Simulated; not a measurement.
Run report: C3H5Si (charge +1), geometry relaxation (part 2 of 2)

Continued. System: C3H5Si, charge +1. Method: RKS PBE-D4/def2-SVP.

Geometry of the input (Å):
```
C  -0.0347  0.9896  -1.0275
Si -1.1110  -0.1221  -1.9231
C  0.3556  0.4898  0.1759
C  -0.0554  -0.8298  0.7067
H  -0.0854  0.3700  1.1323
H  1.0149  1.0740  0.8177
H  0.8227  -1.4543  0.9011
H  -0.7238  -1.4046  0.0392
H  -0.5764  -0.7120  1.6626
```

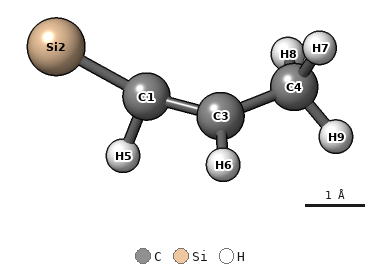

*The geometry at step 16 of the log (ball-and-stick view, seen at a tilt; atoms are numbered from 1 in the order of the input).*

### Trajectory as extended XYZ, continued
```
9
Properties=species:S:1:pos:R:3:forces:R:3 step=6 energy=-11044.30283
C    -0.2014    0.7235   -1.0393   -0.3876  -0.2670  -0.3526
Si   -1.0597    0.4777   -2.5882    0.2436   0.2911   0.1700
C     0.3282    0.5066    0.1835   -0.1431  -0.2888   0.6253
C    -0.0217   -0.9749    0.9559   -0.0326   0.3031   0.2316
H    -0.5325    0.4687    0.9959    0.1267   0.1268  -0.5188
H     1.2163    0.9920    0.6419    0.0114   0.0487  -0.2323
H     0.9942   -1.4149    0.9794    0.0433  -0.0354  -0.0167
H    -0.7567   -1.5344    0.3468    0.0983   0.1128   0.0731
H    -0.3600   -0.8436    2.0089    0.0401  -0.2913   0.0204
9
Properties=species:S:1:pos:R:3:forces:R:3 step=8 energy=-11044.59884
C    -0.2420    0.5375   -1.0672   -0.2070   0.2299  -0.3137
Si   -0.9028    0.8119   -2.7226    0.1176  -0.0583   0.2838
C     0.2219    0.3972    0.2184   -0.1196  -0.9910   0.8297
C     0.0416   -1.0133    1.0412   -0.0293   0.1464  -0.0413
H    -0.7464    0.6316    0.7924   -0.0067   0.3849  -0.3514
H     1.0963    0.9597    0.6000    0.0230   0.2521  -0.1009
H     1.0419   -1.4933    0.9103   -0.2125  -0.0105  -0.0009
H    -0.7845   -1.6078    0.5726    0.3998   0.1888   0.3405
H    -0.1193   -0.8227    2.1397    0.0348  -0.1423  -0.6457
9
Properties=species:S:1:pos:R:3:forces:R:3 step=9 energy=-11044.72764
C    -0.2578    0.4720   -1.0562   -0.3531   0.4664  -0.2477
Si   -0.8476    0.9130   -2.7353    0.1842  -0.2252   0.6009
C     0.1710    0.3258    0.2612    0.3082  -0.8457   0.5145
C     0.0697   -1.0408    1.0564    0.6157   1.0864  -1.3796
H    -0.8167    0.7766    0.6828    0.0941   0.2644  -0.5171
H     1.0374    0.9564    0.5989   -0.3314   0.0274  -0.0988
H     1.0313   -1.5383    0.8889    0.4013  -0.3006  -0.0645
H    -0.7470   -1.6368    0.6955   -0.7979  -0.6810  -0.3570
H    -0.0336   -0.8272    2.0926   -0.1211   0.2079   1.5492
9
Properties=species:S:1:pos:R:3:forces:R:3 step=10 energy=-11044.93512
C    -0.2642    0.4775   -1.0146   -0.8199   0.3814  -0.6875
Si   -0.7996    0.9624   -2.6937    0.1264  -0.2136   0.5241
C     0.1548    0.2740    0.2866    0.7490  -0.4393   0.3285
C     0.0907   -1.0495    1.0565    0.0991   0.4531  -0.2091
H    -0.8490    0.8749    0.5231    0.0749   0.1002  -0.5458
H     0.9624    1.0051    0.5661   -0.1960  -0.2135   0.4088
H     1.0250   -1.6069    0.8575    0.2015  -0.0093  -0.0294
H    -0.7541   -1.6852    0.7727   -0.3086  -0.1167  -0.2525
H     0.0407   -0.8515    2.1305    0.0737   0.0578   0.4629
9
Properties=species:S:1:pos:R:3:forces:R:3 step=11 energy=-11045.11428
C    -0.2882    0.4963   -0.9966   -0.4361   0.0263   1.0104
Si   -0.8049    0.9874   -2.6543    0.0676  -0.1431   0.3629
C     0.1819    0.2137    0.3035    0.6524   1.0853  -1.3993
C     0.1047   -1.0442    1.0605   -0.3408  -0.9346   0.6140
H    -0.8440    0.9250    0.3347   -0.1405  -0.0496  -0.7925
H     0.8989    1.0168    0.6317   -0.0201  -0.4194   0.3653
H     1.0221   -1.6463    0.8411   -0.0419   0.1959   0.0144
H    -0.7683   -1.6887    0.8097    0.1652   0.2212  -0.1301
H     0.1045   -0.8591    2.1545    0.0943   0.0180  -0.0452
9
Properties=species:S:1:pos:R:3:forces:R:3 step=12 energy=-11045.41186
C    -0.3147    0.5327   -0.9457   -0.3328  -0.1269   0.6509
Si   -0.8201    0.9799   -2.5836   -0.0345  -0.0365  -0.0464
C     0.2321    0.1948    0.2878    0.8607   0.1819  -0.2695
C     0.1016   -1.0492    1.0699   -0.0247  -0.4160   0.4865
H    -0.8491    0.9416    0.1399   -0.6912   0.4129  -0.6480
H     0.8772    1.0153    0.6902    0.1856  -0.3209   0.3061
H     1.0103   -1.6617    0.8384    0.0154   0.1180  -0.0121
H    -0.7724   -1.6792    0.8156   -0.0016   0.1164  -0.1726
H     0.1416   -0.8735    2.1722    0.0230   0.0711  -0.2948
9
Properties=species:S:1:pos:R:3:forces:R:3 step=13 energy=-11045.65891
C    -0.3521    0.5433   -0.8905    0.3641  -0.5554  -0.1009
Si   -0.8320    0.9672   -2.5359    0.0443  -0.1276   0.0416
C     0.2824    0.1674    0.2981    0.3530   0.0017  -0.1131
C     0.1157   -1.0594    1.0804   -0.2708  -0.4484  -0.1692
H    -0.9211    1.0168   -0.0252   -1.1137   1.0984   0.1633
H     0.9022    0.9803    0.7504    0.1375  -0.2008   0.1323
H     1.0235   -1.6713    0.8384    0.0626  -0.0369   0.0571
H    -0.7767   -1.6737    0.7974    0.3663   0.2571   0.0000
H     0.1648   -0.8699    2.1716    0.0566   0.0118  -0.0110
9
Properties=species:S:1:pos:R:3:forces:R:3 step=14 energy=-11045.90047
C    -0.3745    0.5318   -0.8565   -0.4599   0.2688   0.8880
Si   -0.8302    0.9320   -2.5207    0.1010  -0.2304   0.1969
C     0.3033    0.1444    0.3136   -0.2129   0.2461  -0.1418
C     0.1295   -1.0803    1.0755    0.4703  -0.1169   0.1945
H    -1.0179    1.1654   -0.1060    0.1396   0.3769  -0.8911
H     0.9254    0.9384    0.7903    0.0609  -0.0504   0.0423
H     1.0406   -1.6899    0.8352    0.0775  -0.1278   0.1543
H    -0.7490   -1.6623    0.7769   -0.2327  -0.2323  -0.1130
H     0.1796   -0.8788    2.1764    0.0563  -0.1339  -0.3302
9
Properties=species:S:1:pos:R:3:forces:R:3 step=15 energy=-11046.15950
C    -0.4206    0.5368   -0.7979   -0.4405   0.2330   0.7573
Si   -0.8251    0.8924   -2.4849    0.0670  -0.2999   0.1551
C     0.3088    0.1299    0.3370   -0.5700   0.6651  -0.1228
C     0.1460   -1.1003    1.0766    0.4710  -0.6165  -0.5307
H    -1.0597    1.3102   -0.2301    0.4395   0.4300  -0.7352
H     0.9345    0.9208    0.8160   -0.0674  -0.0567   0.0434
H     1.0621   -1.7064    0.8419    0.0555  -0.1915   0.2140
H    -0.7377   -1.6812    0.7647   -0.0157  -0.1084   0.0202
H     0.1984   -0.9014    2.1615    0.0606  -0.0552   0.1988
9
Properties=species:S:1:pos:R:3:forces:R:3 step=16 energy=-11046.45209
C    -0.4803    0.5445   -0.7422   -0.6083   0.6047   0.6917
Si   -0.8232    0.8338   -2.4582   -0.0108  -0.3380   0.1736
C     0.2807    0.1350    0.3630   -0.5717   0.4577  -0.1062
C     0.1648   -1.1305    1.0635    0.6756  -0.3320  -0.1979
H    -1.0454    1.4744   -0.3349    0.7817   0.0609  -0.7167
H     0.9226    0.9122    0.8332   -0.1502   0.0537   0.1391
H     1.0889   -1.7265    0.8478    0.0620  -0.1490   0.1800
H    -0.7125   -1.7092    0.7498   -0.1567  -0.2226   0.0119
H     0.2112   -0.9329    2.1628   -0.0215  -0.1354  -0.1755
9
Properties=species:S:1:pos:R:3:forces:R:3 step=17 energy=-11046.74245
C    -0.5483    0.5638   -0.6824   -0.5099   0.8805   0.4212
Si   -0.8314    0.7640   -2.4267   -0.0882  -0.3397   0.2575
C     0.2435    0.1491    0.3883   -0.4348   0.1085  -0.0129
C     0.1874   -1.1597    1.0463    0.3929  -0.0571  -0.2796
H    -0.9818    1.6248   -0.4415    0.8212  -0.3375  -0.5389
H     0.8933    0.9191    0.8561   -0.1866   0.0552   0.1719
H     1.1189   -1.7473    0.8599    0.0744  -0.0444   0.0458
H    -0.6932   -1.7464    0.7383    0.0101  -0.1403   0.0388
H     0.2183   -0.9667    2.1465   -0.0790  -0.1252  -0.1038
9
Properties=species:S:1:pos:R:3:forces:R:3 step=18 energy=-11046.98629
C    -0.5686    0.6265   -0.6292   -0.5384   1.1868  -0.1325
Si   -0.8951    0.5771   -2.3961   -0.0475  -0.1760   0.6151
C     0.2146    0.1836    0.4210   -0.1723  -0.3151   0.0101
C     0.1918   -1.1675    1.0093    0.2238   0.0989  -0.0239
H    -0.8440    1.7531   -0.4643    0.5557  -0.6640  -0.5966
H     0.8571    0.9455    0.9055   -0.1011  -0.0113   0.2458
H     1.1427   -1.7272    0.8446    0.0924   0.0624  -0.0007
H    -0.6656   -1.7801    0.6777    0.0511  -0.0120  -0.0228
H     0.1737   -1.0103    2.1164   -0.0635  -0.1697  -0.0944
9
Properties=species:S:1:pos:R:3:forces:R:3 step=19 energy=-11047.15656
C    -0.5947    0.6795   -0.5946   -0.0001   1.0221  -0.2959
Si   -0.9793    0.4655   -2.3490   -0.0027  -0.0603   0.7726
C     0.1825    0.1898    0.4485   -0.2456   0.3716  -0.0613
C     0.1985   -1.1696    0.9994   -0.0454  -0.2052  -0.2036
H    -0.7071    1.8529   -0.5704    0.3225  -1.0485  -0.2430
H     0.8159    0.9284    0.9844   -0.1010   0.0048   0.0138
H     1.1787   -1.6790    0.8276   -0.0154   0.0799   0.0038
H    -0.6346   -1.7978    0.6318    0.1186  -0.0780  -0.0088
H     0.1469   -1.0689    2.1071   -0.0310  -0.0863   0.0223
9
Properties=species:S:1:pos:R:3:forces:R:3 step=21 energy=-11047.35331
C    -0.5362    0.7746   -0.5697    0.2229   0.0385  -0.5252
Si   -1.2372    0.2501   -2.1489    0.0268   0.0247   0.3501
C     0.2008    0.2364    0.4675   -0.4459   0.2619   0.5812
C     0.1832   -1.1561    0.9458    0.2875  -0.0868   0.0403
H    -0.4471    1.8924   -0.6774   -0.0477  -0.0254  -0.0181
H     0.7796    0.9571    1.0954    0.0262  -0.2597  -0.2503
H     1.2222   -1.5726    0.8891   -0.1498  -0.0096   0.0074
H    -0.5365   -1.8272    0.4372    0.0947   0.0494  -0.0373
H    -0.0221   -1.1539    2.0458   -0.0148   0.0069  -0.1481
9
Properties=species:S:1:pos:R:3:forces:R:3 step=22 energy=-11047.40118
C    -0.4927    0.8084   -0.5753    0.0042  -0.1051  -0.3505
Si   -1.3640    0.1631   -2.0306    0.1366   0.1009   0.3723
C     0.1736    0.2651    0.5103    0.1578   0.1402  -0.0587
C     0.1818   -1.1478    0.9303   -0.0678  -0.0924   0.1764
H    -0.3487    1.9089   -0.7464   -0.0541  -0.0251   0.0825
H     0.7998    0.9562    1.1234   -0.1895  -0.1645  -0.1015
H     1.2366   -1.5253    0.9396   -0.1558   0.0527  -0.0195
H    -0.4620   -1.8245    0.3224    0.1456   0.1395   0.1520
H    -0.1176   -1.2035    2.0113    0.0231  -0.0462  -0.2530
9
Properties=species:S:1:pos:R:3:forces:R:3 step=23 energy=-11047.41952
C    -0.4388    0.8111   -0.6154    0.1502   0.1158   0.1245
Si   -1.4695    0.1410   -1.9238   -0.0568  -0.0465  -0.0667
C     0.1878    0.2670    0.4924   -0.0412  -0.1237   0.0438
C     0.1859   -1.1473    0.9219   -0.0956   0.2304  -0.0977
H    -0.2826    1.9117   -0.7624   -0.0632  -0.0564  -0.0254
H     0.7691    0.9527    1.1384    0.0088   0.0311   0.0016
H     1.2430   -1.4850    0.9961    0.0443  -0.1231  -0.0058
H    -0.3963   -1.8277    0.2712    0.0502  -0.0458  -0.0049
H    -0.1920   -1.2228    1.9666    0.0032   0.0181   0.0306
9
Properties=species:S:1:pos:R:3:forces:R:3 step=24 energy=-11047.42157
C    -0.4320    0.8184   -0.6068   -0.0352   0.0306  -0.0597
Si   -1.4377    0.1030   -1.9203    0.0123   0.0043   0.0267
C     0.1907    0.2743    0.5014    0.0815   0.1179  -0.0672
C     0.1832   -1.1364    0.9114    0.0130  -0.1363   0.1212
H    -0.3042    1.9190   -0.7596   -0.0069  -0.0017   0.0089
H     0.7646    0.9628    1.1524    0.0001  -0.0139   0.0093
H     1.2271   -1.5255    0.9720    0.0041   0.0554  -0.0424
H    -0.4181   -1.8070    0.2670   -0.0114  -0.0210   0.0209
H    -0.1669   -1.2078    1.9674   -0.0576  -0.0354  -0.0178
9
Properties=species:S:1:pos:R:3:forces:R:3 step=25 energy=-11047.42360
C    -0.4326    0.8240   -0.6069    0.0224   0.0016   0.0157
Si   -1.4539    0.0970   -1.9013    0.0016  -0.0040   0.0076
C     0.2000    0.2750    0.4950   -0.0431   0.0182  -0.0359
C     0.1831   -1.1388    0.9128    0.0239  -0.0012  -0.0224
H    -0.3030    1.9239   -0.7580   -0.0018   0.0013  -0.0014
H     0.7840    0.9583    1.1422    0.0032  -0.0011   0.0071
H     1.2311   -1.5104    0.9911   -0.0100  -0.0143   0.0102
H    -0.3982   -1.8152    0.2547    0.0019   0.0061   0.0134
H    -0.2039   -1.2130    1.9552    0.0018  -0.0066   0.0058
9
Properties=species:S:1:pos:R:3:forces:R:3 step=26 energy=-11047.42373
C    -0.4277    0.8276   -0.6097    0.0006  -0.0008   0.0001
Si   -1.4529    0.0875   -1.8940   -0.0008  -0.0038  -0.0025
C     0.1965    0.2770    0.4955    0.0190   0.0139   0.0066
C     0.1833   -1.1381    0.9104   -0.0191   0.0128   0.0103
H    -0.2963    1.9268   -0.7613   -0.0045  -0.0009   0.0030
H     0.7741    0.9598    1.1493    0.0024  -0.0024  -0.0029
H     1.2301   -1.5134    0.9845    0.0032  -0.0008  -0.0085
H    -0.4034   -1.8117    0.2549    0.0041  -0.0142   0.0017
H    -0.1969   -1.2148    1.9554   -0.0049  -0.0038  -0.0078
```

### Summary

```tsv
quantity	value
outcome	converged
total energy	−11047.4238 eV
mean-field energy	−11047.2623 eV
dispersion energy	−0.1614 eV
SCF solution under orbital rotations	stable
largest force (length of the vector) at the end	0.025 eV/Å
hardware	2 threads of Arm Neoverse V2, 23 GiB of memory available, shared host
wall time	31 s (CPU time 59 s)
peak memory	0.12 GiB
```
